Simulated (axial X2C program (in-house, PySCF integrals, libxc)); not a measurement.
**TcSr: relativistic diatomic calculation**

TcSr, single determinant with M_S = 5/2 and |Λ| = 0 (not the lowest found). Computed at this level: PBE0, spin-free X2C-1e, Tc dyall-cv3z, Sr dyall-cv3z (cores contracted) (axial X2C program (in-house, PySCF integrals, libxc)).

## The input
```
{"zs": [43, 38], "q": 0, "bas": ["dyall-cv3z", "dyall-cv3z"], "levels": ["PBE0", "HF", "BP86"], "cc": true, "r0": 3.13, "thr": -1.0, "nmax": 90, "npts": 10, "nst": 2, "ntry": 6}
```

The line is the task of a batch: nuclear charges, charge, bases, the levels to run, a first guess of the distance and further settings. This report covers PBE0 without spin-orbit coupling. The log is that of the reference distance 3.149 Å.

Hardware: 1 thread of Arm Neoverse V1, 24 GiB of memory available, shared host.

The run was one of a batch that the task file lists, launched with:
```bash
python <driver script> task.json out
```

## Log
```
spin-free X2C-1e  PBE0
basis functions 283  fitting functions 1354  grid points 5808
iter        total energy     max residual
   1      -7463.805634448     4.20e+00
   2      -7464.015396610     2.99e-02
   3      -7464.015450069     5.30e-03
   4      -7464.015624134     5.44e-03
   5      -7464.015629343     3.20e-03
   6      -7464.015630506     1.23e-03
   7      -7464.015630886     1.73e-04
   8      -7464.015630907     1.28e-04
   9      -7464.015630914     1.58e-05
converged
one-electron -10856.78844893  Coulomb 3353.27078645  exact exchange -57.86567595  xc functional -177.21964168  nuclear repulsion 274.58734920
```

## The points of the curve

```tsv
R (Å)	E (hartree)	dipole (D; origin at the first atom, positive when the second is positive)	highest filled (eV)	lowest empty (eV)
2.960	−7464.012706	1.41	−3.66	−1.80
3.054	−7464.014705	1.52	−3.70	−1.83
3.149	−7464.015631	1.63	−3.74	−1.86
3.259	−7464.015684	1.75	−3.78	−1.90
3.369	−7464.014913	1.86	−3.82	−1.94
```

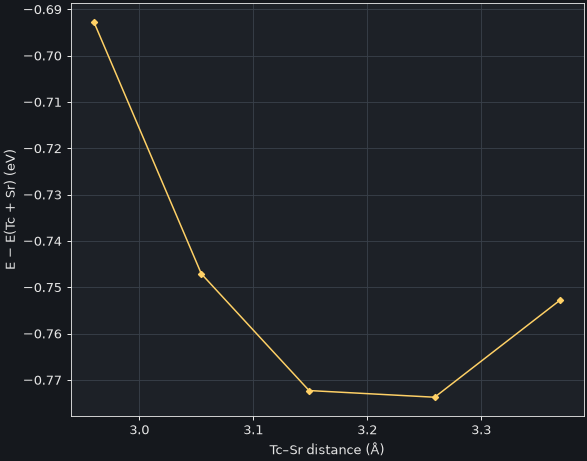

Fig. 1: Energy at 5 bond lengths, for one set of occupations held fixed; the line joins the points. A polynomial of degree 3 through 5 points gives rₑ = 3.209 Å, ωₑ = 111.2 cm⁻¹ and Bₑ = 0.03518 cm⁻¹. The minimum lies 0.78 eV below Tc + Sr, each computed as one determinant at the same level.

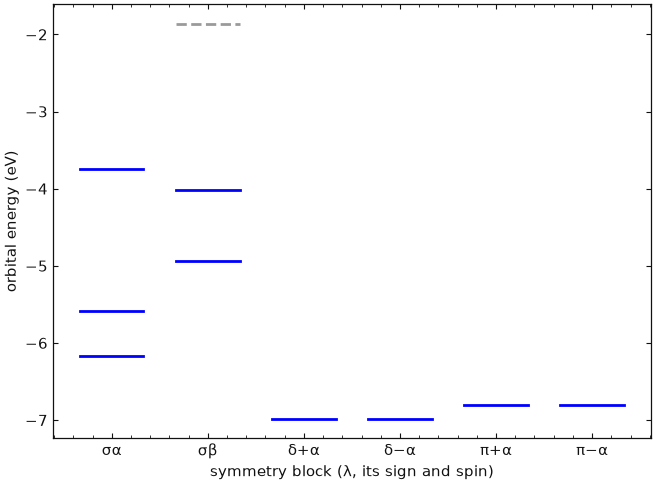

Fig. 2: Orbital energies near the frontier at 3.15 Å, filled (solid) and empty (dashed); a label such as π−α means λ = −1 and α spin. The highest filled orbital (σα; 44 % Sr s, 26 % Sr p) lies at −3.74 eV, the lowest empty one (σβ; 33 % Sr p, 27 % Sr s) at −1.86 eV.

## Results in brief

```
                    quantity                value
                     outcome            converged
              bond length rₑ              3.209 Å
                          ωₑ           111.2 cm⁻¹
       energy at the minimum  −7464.01578 hartree
   depth below the fragments              0.78 eV
largest ⟨S²⟩ along the curve                 8.79
                   wall time                 18 s
                 peak memory             0.75 GiB
```

## Remarks

To bear in mind: 5 of the 10 points asked for were kept.
